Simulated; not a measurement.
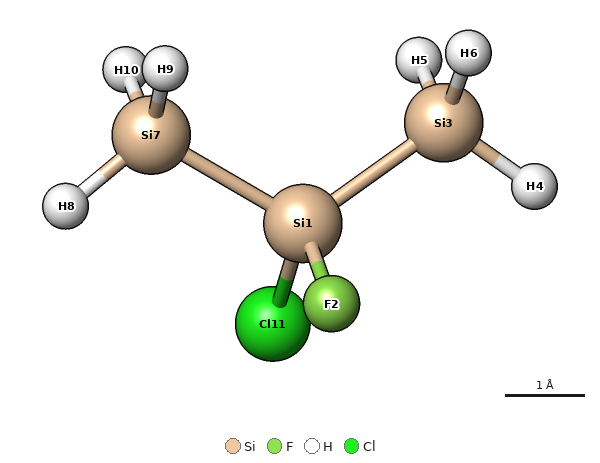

The starting structure (ball-and-stick view, seen at a tilt; atoms are numbered from 1 in the order of the input).

**Molecular dynamics, with input and output: Si3H6ClF (part 1 of 6)**

System: Si3H6ClF.
Method: RKS B3LYP-D4/STO-3G.

It belongs to a series of runs on one base structure; here: dynamics from the start. Figures and captions count atoms from 1; the log counts them from 0 in places.

## Input file
```yaml
crystal:
  periodic: [false, false, false]
  atoms:
    - { symbol: Si, position_ang: [-0.008079, -0.014717, -0.141088] }
    - { symbol: F, position_ang: [-0.250356, -0.422352, 1.434292] }
    - { symbol: Si, position_ang: [2.212401, -0.031773, -0.658652] }
    - { symbol: H, position_ang: [2.820355, -1.296669, -0.319029] }
    - { symbol: H, position_ang: [2.38081, 0.213149, -2.071627] }
    - { symbol: H, position_ang: [2.886735, 1.018794, 0.069694] }
    - { symbol: Si, position_ang: [-1.137108, 1.89271, -0.675531] }
    - { symbol: H, position_ang: [-2.547323, 1.764535, -0.393213] }
    - { symbol: H, position_ang: [-0.60784, 2.998483, 0.090004] }
    - { symbol: H, position_ang: [-0.957147, 2.18283, -2.078516] }
    - { symbol: Cl, position_ang: [-0.914647, -1.60309, -1.263833] }
basis:
  gaussian: { orbitals: STO-3G }
hamiltonian:
  xc: b3lyp
  dispersion: d4
md:
  timestep: 0.5
  n_steps: 250
  ensemble: nve
  temperature: 700.0
  initial_velocities: maxwell_boltzmann
  seed: 131574
```

Run on 1 thread of Arm Neoverse V1, 24 GiB of memory available, shared host.

Launch command:
```bash
dft run input.yaml --threads 1 --pin off --max-ram 2048MiB --backend cpu --events-out ev --progress --plain --runs-dir out
```

## The program's output
```
Engine: dft, aarch64-unknown-linux-gnu
Functional definition: B3LYP
  parameter a0 = 0.2
  parameter ax = 0.72
  parameter ac = 0.81
  exchange = (1 - a0 - ax)*slater_x + ax*b88_x + a0*exact_x
  correlation = (1 - ac)*vwn_rpa_c + ac*lyp_c
608 factors; integrals over basis functions are off by at most 7.9e-6 eV
mean field evaluation 1: about -38519.4237 eV, gradient 3.0e1 eV
mean field evaluation 2: about -38518.2150 eV, gradient 3.9e1 eV
mean field evaluation 4: about -38523.0398 eV, gradient 1.2e0 eV
mean field evaluation 8: about -38523.0222 eV, gradient 3.8e-3 eV
mean field -38523.02221089 eV, -1415.6949544079 hartree, gradient 5.5e-6 eV, S^2 0.000000; 0 other end points of the search recorded, 0 dependent functions left out
the calculation of the forces begins
reference -38523.02241855 eV, -1415.6949620394 hartree; 37, 37 occupied and 10, 10 virtual orbitals, 608 factors
md step     0: t =     0.00 fs  T =   700.0 K  F+E_penalty+E_count = -38523.54311314 eV  E_kin = 0.814338 eV  conserved = -38522.72877515 eV  (21 SCF iters)
these checks for a lower state are left out or cut short: starts, cluster_reference, orbital_swaps, neighbouring_geometries, increment
608 factors; integrals over basis functions are off by at most 7.9e-6 eV
mean field evaluation 16: about -38522.9956 eV, gradient 6.1e-2 eV
mean field -38522.99557701 eV, -1415.6939756308 hartree, gradient 7.1e-5 eV, S^2 0.000000; 0 other end points of the search recorded, 0 dependent functions left out
the calculation of the forces begins
reference -38522.99578451 eV, -1415.6939832562 hartree; 37, 37 occupied and 10, 10 virtual orbitals, 608 factors
md step     1: t =     0.50 fs  T =   676.9 K  F+E_penalty+E_count = -38523.51633871 eV  E_kin = 0.787421 eV  conserved = -38522.72891786 eV  (21 SCF iters, 3 dispersion substeps)
[... from here on the SCF iterations and repeated set-up lines of each step are left out, up to the last step ...]
md step     2: t =     1.00 fs  T =   610.6 K  F+E_penalty+E_count = -38523.43838951 eV  E_kin = 0.710312 eV  conserved = -38522.72807721 eV  (22 SCF iters, 3 dispersion substeps)
md step     3: t =     1.50 fs  T =   514.5 K  F+E_penalty+E_count = -38523.32480791 eV  E_kin = 0.598561 eV  conserved = -38522.72624646 eV  (22 SCF iters, 3 dispersion substeps)
md step     4: t =     2.00 fs  T =   414.0 K  F+E_penalty+E_count = -38523.20568454 eV  E_kin = 0.481677 eV  conserved = -38522.72400773 eV  (22 SCF iters, 3 dispersion substeps)
md step     5: t =     2.50 fs  T =   338.6 K  F+E_penalty+E_count = -38523.11628297 eV  E_kin = 0.393863 eV  conserved = -38522.72241974 eV  (21 SCF iters, 3 dispersion substeps)
md step     6: t =     3.00 fs  T =   308.4 K  F+E_penalty+E_count = -38523.08115593 eV  E_kin = 0.358805 eV  conserved = -38522.72235056 eV  (20 SCF iters, 3 dispersion substeps)
md step     7: t =     3.50 fs  T =   324.7 K  F+E_penalty+E_count = -38523.10147106 eV  E_kin = 0.377695 eV  conserved = -38522.72377565 eV  (22 SCF iters, 3 dispersion substeps)
md step     8: t =     4.00 fs  T =   369.2 K  F+E_penalty+E_count = -38523.15535164 eV  E_kin = 0.429544 eV  conserved = -38522.72580781 eV  (22 SCF iters, 3 dispersion substeps)
md step     9: t =     4.50 fs  T =   415.5 K  F+E_penalty+E_count = -38523.21080087 eV  E_kin = 0.483374 eV  conserved = -38522.72742689 eV  (22 SCF iters, 3 dispersion substeps)
md step    10: t =     5.00 fs  T =   440.9 K  F+E_penalty+E_count = -38523.24103618 eV  E_kin = 0.512925 eV  conserved = -38522.72811148 eV  (21 SCF iters, 3 dispersion substeps)
md step    11: t =     5.50 fs  T =   434.2 K  F+E_penalty+E_count = -38523.23298412 eV  E_kin = 0.505078 eV  conserved = -38522.72790634 eV  (22 SCF iters, 3 dispersion substeps)
md step    12: t =     6.00 fs  T =   395.6 K  F+E_penalty+E_count = -38523.18740117 eV  E_kin = 0.460263 eV  conserved = -38522.72713855 eV  (22 SCF iters, 3 dispersion substeps)
md step    13: t =     6.50 fs  T =   333.7 K  F+E_penalty+E_count = -38523.11439098 eV  E_kin = 0.388246 eV  conserved = -38522.72614475 eV  (22 SCF iters, 3 dispersion substeps)
md step    14: t =     7.00 fs  T =   260.6 K  F+E_penalty+E_count = -38523.02832600 eV  E_kin = 0.303167 eV  conserved = -38522.72515853 eV  (22 SCF iters, 3 dispersion substeps)
md step    15: t =     7.50 fs  T =   188.9 K  F+E_penalty+E_count = -38522.94410490 eV  E_kin = 0.219799 eV  conserved = -38522.72430542 eV  (22 SCF iters, 3 dispersion substeps)
md step    16: t =     8.00 fs  T =   130.1 K  F+E_penalty+E_count = -38522.87496186 eV  E_kin = 0.151318 eV  conserved = -38522.72364412 eV  (20 SCF iters, 3 dispersion substeps)
md step    17: t =     8.50 fs  T =    92.9 K  F+E_penalty+E_count = -38522.83130751 eV  E_kin = 0.108101 eV  conserved = -38522.72320672 eV  (19 SCF iters, 3 dispersion substeps)
md step    18: t =     9.00 fs  T =    83.4 K  F+E_penalty+E_count = -38522.82005843 eV  E_kin = 0.097037 eV  conserved = -38522.72302176 eV  (19 SCF iters, 3 dispersion substeps)
md step    19: t =     9.50 fs  T =   104.0 K  F+E_penalty+E_count = -38522.84412950 eV  E_kin = 0.121015 eV  conserved = -38522.72311427 eV  (22 SCF iters, 3 dispersion substeps)
md step    20: t =    10.00 fs  T =   153.5 K  F+E_penalty+E_count = -38522.90201954 eV  E_kin = 0.178519 eV  conserved = -38522.72350069 eV  (19 SCF iters, 3 dispersion substeps)
md step    21: t =    10.50 fs  T =   226.4 K  F+E_penalty+E_count = -38522.98758039 eV  E_kin = 0.263402 eV  conserved = -38522.72417789 eV  (18 SCF iters, 3 dispersion substeps)
md step    22: t =    11.00 fs  T =   313.8 K  F+E_penalty+E_count = -38523.09014945 eV  E_kin = 0.365042 eV  conserved = -38522.72510713 eV  (22 SCF iters, 3 dispersion substeps)
md step    23: t =    11.50 fs  T =   403.2 K  F+E_penalty+E_count = -38523.19525222 eV  E_kin = 0.469043 eV  conserved = -38522.72620929 eV  (22 SCF iters, 3 dispersion substeps)
md step    24: t =    12.00 fs  T =   480.3 K  F+E_penalty+E_count = -38523.28604498 eV  E_kin = 0.558705 eV  conserved = -38522.72733992 eV  (21 SCF iters, 3 dispersion substeps)
md step    25: t =    12.50 fs  T =   530.8 K  F+E_penalty+E_count = -38523.34578683 eV  E_kin = 0.617523 eV  conserved = -38522.72826355 eV  (22 SCF iters, 3 dispersion substeps)
md step    26: t =    13.00 fs  T =   544.1 K  F+E_penalty+E_count = -38523.36164562 eV  E_kin = 0.632995 eV  conserved = -38522.72865039 eV  (22 SCF iters, 3 dispersion substeps)
md step    27: t =    13.50 fs  T =   517.1 K  F+E_penalty+E_count = -38523.32972348 eV  E_kin = 0.601559 eV  conserved = -38522.72816420 eV  (22 SCF iters, 3 dispersion substeps)
md step    28: t =    14.00 fs  T =   458.3 K  F+E_penalty+E_count = -38523.25981120 eV  E_kin = 0.533122 eV  conserved = -38522.72668924 eV  (22 SCF iters, 3 dispersion substeps)
md step    29: t =    14.50 fs  T =   388.4 K  F+E_penalty+E_count = -38523.17643892 eV  E_kin = 0.451822 eV  conserved = -38522.72461661 eV  (22 SCF iters, 3 dispersion substeps)
md step    30: t =    15.00 fs  T =   334.8 K  F+E_penalty+E_count = -38523.11232161 eV  E_kin = 0.389446 eV  conserved = -38522.72287524 eV  (22 SCF iters, 3 dispersion substeps)
md step    31: t =    15.50 fs  T =   319.7 K  F+E_penalty+E_count = -38523.09429089 eV  E_kin = 0.371865 eV  conserved = -38522.72242600 eV  (22 SCF iters, 3 dispersion substeps)
md step    32: t =    16.00 fs  T =   348.8 K  F+E_penalty+E_count = -38523.12923964 eV  E_kin = 0.405721 eV  conserved = -38522.72351900 eV  (22 SCF iters, 3 dispersion substeps)
md step    33: t =    16.50 fs  T =   408.3 K  F+E_penalty+E_count = -38523.20049938 eV  E_kin = 0.475018 eV  conserved = -38522.72548103 eV  (21 SCF iters, 3 dispersion substeps)
md step    34: t =    17.00 fs  T =   473.0 K  F+E_penalty+E_count = -38523.27757470 eV  E_kin = 0.550291 eV  conserved = -38522.72728341 eV  (22 SCF iters, 3 dispersion substeps)
md step    35: t =    17.50 fs  T =   518.4 K  F+E_penalty+E_count = -38523.33137487 eV  E_kin = 0.603123 eV  conserved = -38522.72825166 eV  (22 SCF iters, 3 dispersion substeps)
md step    36: t =    18.00 fs  T =   529.9 K  F+E_penalty+E_count = -38523.34478971 eV  E_kin = 0.616499 eV  conserved = -38522.72829086 eV  (21 SCF iters, 3 dispersion substeps)
md step    37: t =    18.50 fs  T =   504.8 K  F+E_penalty+E_count = -38523.31488772 eV  E_kin = 0.587218 eV  conserved = -38522.72766976 eV  (22 SCF iters, 3 dispersion substeps)
md step    38: t =    19.00 fs  T =   449.3 K  F+E_penalty+E_count = -38523.24940494 eV  E_kin = 0.522672 eV  conserved = -38522.72673245 eV  (22 SCF iters, 3 dispersion substeps)
md step    39: t =    19.50 fs  T =   374.7 K  F+E_penalty+E_count = -38523.16169233 eV  E_kin = 0.435953 eV  conserved = -38522.72573908 eV  (22 SCF iters, 3 dispersion substeps)
md step    40: t =    20.00 fs  T =   293.8 K  F+E_penalty+E_count = -38523.06664370 eV  E_kin = 0.341807 eV  conserved = -38522.72483668 eV  (22 SCF iters, 3 dispersion substeps)
md step    41: t =    20.50 fs  T =   218.4 K  F+E_penalty+E_count = -38522.97820120 eV  E_kin = 0.254107 eV  conserved = -38522.72409378 eV  (22 SCF iters, 3 dispersion substeps)
md step    42: t =    21.00 fs  T =   158.6 K  F+E_penalty+E_count = -38522.90803388 eV  E_kin = 0.184487 eV  conserved = -38522.72354704 eV  (20 SCF iters, 3 dispersion substeps)
md step    43: t =    21.50 fs  T =   121.7 K  F+E_penalty+E_count = -38522.86479291 eV  E_kin = 0.141566 eV  conserved = -38522.72322656 eV  (18 SCF iters, 3 dispersion substeps)
md step    44: t =    22.00 fs  T =   112.1 K  F+E_penalty+E_count = -38522.85355254 eV  E_kin = 0.130390 eV  conserved = -38522.72316276 eV  (19 SCF iters, 3 dispersion substeps)
md step    45: t =    22.50 fs  T =   130.6 K  F+E_penalty+E_count = -38522.87530092 eV  E_kin = 0.151920 eV  conserved = -38522.72338119 eV  (19 SCF iters, 3 dispersion substeps)
md step    46: t =    23.00 fs  T =   174.2 K  F+E_penalty+E_count = -38522.92655814 eV  E_kin = 0.202668 eV  conserved = -38522.72389008 eV  (19 SCF iters, 3 dispersion substeps)
md step    47: t =    23.50 fs  T =   236.1 K  F+E_penalty+E_count = -38522.99931317 eV  E_kin = 0.274649 eV  conserved = -38522.72466437 eV  (21 SCF iters, 3 dispersion substeps)
md step    48: t =    24.00 fs  T =   305.9 K  F+E_penalty+E_count = -38523.08149998 eV  E_kin = 0.355859 eV  conserved = -38522.72564122 eV  (22 SCF iters, 3 dispersion substeps)
md step    49: t =    24.50 fs  T =   370.9 K  F+E_penalty+E_count = -38523.15817301 eV  E_kin = 0.431474 eV  conserved = -38522.72669877 eV  (22 SCF iters, 3 dispersion substeps)
md step    50: t =    25.00 fs  T =   417.8 K  F+E_penalty+E_count = -38523.21362296 eV  E_kin = 0.485990 eV  conserved = -38522.72763323 eV  (22 SCF iters, 3 dispersion substeps)
md step    51: t =    25.50 fs  T =   435.5 K  F+E_penalty+E_count = -38523.23472594 eV  E_kin = 0.506579 eV  conserved = -38522.72814683 eV  (22 SCF iters, 3 dispersion substeps)
md step    52: t =    26.00 fs  T =   419.2 K  F+E_penalty+E_count = -38523.21557797 eV  E_kin = 0.487679 eV  conserved = -38522.72789888 eV  (22 SCF iters, 3 dispersion substeps)
md step    53: t =    26.50 fs  T =   374.5 K  F+E_penalty+E_count = -38523.16240916 eV  E_kin = 0.435713 eV  conserved = -38522.72669623 eV  (22 SCF iters, 3 dispersion substeps)
md step    54: t =    27.00 fs  T =   319.0 K  F+E_penalty+E_count = -38523.09586891 eV  E_kin = 0.371090 eV  conserved = -38522.72477889 eV  (21 SCF iters, 3 dispersion substeps)
md step    55: t =    27.50 fs  T =   278.3 K  F+E_penalty+E_count = -38523.04665620 eV  E_kin = 0.323703 eV  conserved = -38522.72295335 eV  (22 SCF iters, 3 dispersion substeps)
md step    56: t =    28.00 fs  T =   275.8 K  F+E_penalty+E_count = -38523.04309238 eV  E_kin = 0.320864 eV  conserved = -38522.72222877 eV  (19 SCF iters, 3 dispersion substeps)
md step    57: t =    28.50 fs  T =   320.8 K  F+E_penalty+E_count = -38523.09625551 eV  E_kin = 0.373181 eV  conserved = -38522.72307441 eV  (22 SCF iters, 3 dispersion substeps)
md step    58: t =    29.00 fs  T =   402.5 K  F+E_penalty+E_count = -38523.19321459 eV  E_kin = 0.468204 eV  conserved = -38522.72501022 eV  (21 SCF iters, 3 dispersion substeps)
md step    59: t =    29.50 fs  T =   496.0 K  F+E_penalty+E_count = -38523.30398082 eV  E_kin = 0.576968 eV  conserved = -38522.72701328 eV  (21 SCF iters, 3 dispersion substeps)
md step    60: t =    30.00 fs  T =   574.5 K  F+E_penalty+E_count = -38523.39657198 eV  E_kin = 0.668301 eV  conserved = -38522.72827103 eV  (22 SCF iters, 3 dispersion substeps)
md step    61: t =    30.50 fs  T =   619.7 K  F+E_penalty+E_count = -38523.44950630 eV  E_kin = 0.720951 eV  conserved = -38522.72855528 eV  (22 SCF iters, 3 dispersion substeps)
md step    62: t =    31.00 fs  T =   625.7 K  F+E_penalty+E_count = -38523.45597169 eV  E_kin = 0.727889 eV  conserved = -38522.72808308 eV  (22 SCF iters, 3 dispersion substeps)
md step    63: t =    31.50 fs  T =   596.5 K  F+E_penalty+E_count = -38523.42116490 eV  E_kin = 0.693947 eV  conserved = -38522.72721810 eV  (21 SCF iters, 3 dispersion substeps)
md step    64: t =    32.00 fs  T =   542.2 K  F+E_penalty+E_count = -38523.35707297 eV  E_kin = 0.630816 eV  conserved = -38522.72625676 eV  (21 SCF iters, 3 dispersion substeps)
md step    65: t =    32.50 fs  T =   474.9 K  F+E_penalty+E_count = -38523.27786908 eV  E_kin = 0.552492 eV  conserved = -38522.72537737 eV  (21 SCF iters, 3 dispersion substeps)
md step    66: t =    33.00 fs  T =   406.0 K  F+E_penalty+E_count = -38523.19696730 eV  E_kin = 0.472306 eV  conserved = -38522.72466112 eV  (21 SCF iters, 3 dispersion substeps)
md step    67: t =    33.50 fs  T =   345.0 K  F+E_penalty+E_count = -38523.12552731 eV  E_kin = 0.401393 eV  conserved = -38522.72413469 eV  (22 SCF iters, 3 dispersion substeps)
md step    68: t =    34.00 fs  T =   299.1 K  F+E_penalty+E_count = -38523.07182160 eV  E_kin = 0.348010 eV  conserved = -38522.72381179 eV  (22 SCF iters, 3 dispersion substeps)
md step    69: t =    34.50 fs  T =   272.7 K  F+E_penalty+E_count = -38523.04094653 eV  E_kin = 0.317245 eV  conserved = -38522.72370143 eV  (22 SCF iters, 3 dispersion substeps)
md step    70: t =    35.00 fs  T =   267.2 K  F+E_penalty+E_count = -38523.03463073 eV  E_kin = 0.310815 eV  conserved = -38522.72381586 eV  (22 SCF iters, 3 dispersion substeps)
md step    71: t =    35.50 fs  T =   281.0 K  F+E_penalty+E_count = -38523.05104773 eV  E_kin = 0.326884 eV  conserved = -38522.72416392 eV  (22 SCF iters, 3 dispersion substeps)
md step    72: t =    36.00 fs  T =   309.4 K  F+E_penalty+E_count = -38523.08471662 eV  E_kin = 0.359976 eV  conserved = -38522.72474053 eV  (22 SCF iters, 3 dispersion substeps)
md step    73: t =    36.50 fs  T =   344.8 K  F+E_penalty+E_count = -38523.12665843 eV  E_kin = 0.401144 eV  conserved = -38522.72551460 eV  (22 SCF iters, 3 dispersion substeps)
md step    74: t =    37.00 fs  T =   377.0 K  F+E_penalty+E_count = -38523.16502819 eV  E_kin = 0.438618 eV  conserved = -38522.72641057 eV  (22 SCF iters, 3 dispersion substeps)
md step    75: t =    37.50 fs  T =   394.8 K  F+E_penalty+E_count = -38523.18651553 eV  E_kin = 0.459239 eV  conserved = -38522.72727626 eV  (22 SCF iters, 3 dispersion substeps)
md step    76: t =    38.00 fs  T =   387.7 K  F+E_penalty+E_count = -38523.17891626 eV  E_kin = 0.451059 eV  conserved = -38522.72785708 eV  (21 SCF iters, 3 dispersion substeps)
md step    77: t =    38.50 fs  T =   350.1 K  F+E_penalty+E_count = -38523.13515325 eV  E_kin = 0.407335 eV  conserved = -38522.72781852 eV  (22 SCF iters, 3 dispersion substeps)
md step    78: t =    39.00 fs  T =   284.8 K  F+E_penalty+E_count = -38523.05822496 eV  E_kin = 0.331336 eV  conserved = -38522.72688922 eV  (22 SCF iters, 3 dispersion substeps)
md step    79: t =    39.50 fs  T =   206.0 K  F+E_penalty+E_count = -38522.96481109 eV  E_kin = 0.239682 eV  conserved = -38522.72512878 eV  (22 SCF iters, 3 dispersion substeps)
md step    80: t =    40.00 fs  T =   137.9 K  F+E_penalty+E_count = -38522.88359711 eV  E_kin = 0.160438 eV  conserved = -38522.72315884 eV  (22 SCF iters, 3 dispersion substeps)
md step    81: t =    40.50 fs  T =   106.1 K  F+E_penalty+E_count = -38522.84542023 eV  E_kin = 0.123434 eV  conserved = -38522.72198584 eV  (18 SCF iters, 3 dispersion substeps)
md step    82: t =    41.00 fs  T =   125.5 K  F+E_penalty+E_count = -38522.86827056 eV  E_kin = 0.145942 eV  conserved = -38522.72232850 eV  (21 SCF iters, 3 dispersion substeps)
md step    83: t =    41.50 fs  T =   191.6 K  F+E_penalty+E_count = -38522.94686426 eV  E_kin = 0.222852 eV  conserved = -38522.72401192 eV  (19 SCF iters, 3 dispersion substeps)
md step    84: t =    42.00 fs  T =   282.9 K  F+E_penalty+E_count = -38523.05520207 eV  E_kin = 0.329093 eV  conserved = -38522.72610907 eV  (22 SCF iters, 3 dispersion substeps)
md step    85: t =    42.50 fs  T =   371.8 K  F+E_penalty+E_count = -38523.16014402 eV  E_kin = 0.432476 eV  conserved = -38522.72766849 eV  (21 SCF iters, 3 dispersion substeps)
md step    86: t =    43.00 fs  T =   436.2 K  F+E_penalty+E_count = -38523.23577216 eV  E_kin = 0.507504 eV  conserved = -38522.72826865 eV  (22 SCF iters, 3 dispersion substeps)
md step    87: t =    43.50 fs  T =   466.2 K  F+E_penalty+E_count = -38523.27039542 eV  E_kin = 0.542379 eV  conserved = -38522.72801673 eV  (22 SCF iters, 3 dispersion substeps)
md step    88: t =    44.00 fs  T =   462.8 K  F+E_penalty+E_count = -38523.26562937 eV  E_kin = 0.538369 eV  conserved = -38522.72726065 eV  (22 SCF iters, 3 dispersion substeps)
md step    89: t =    44.50 fs  T =   434.2 K  F+E_penalty+E_count = -38523.23150603 eV  E_kin = 0.505171 eV  conserved = -38522.72633534 eV  (21 SCF iters, 3 dispersion substeps)
```

The B3LYP-D4/STO-3G dynamics run behind this (11 atoms in its input) needed 13 min of wall time on one thread of Arm Neoverse V1. The machine was shared, so the time is rough. The program was a development build.
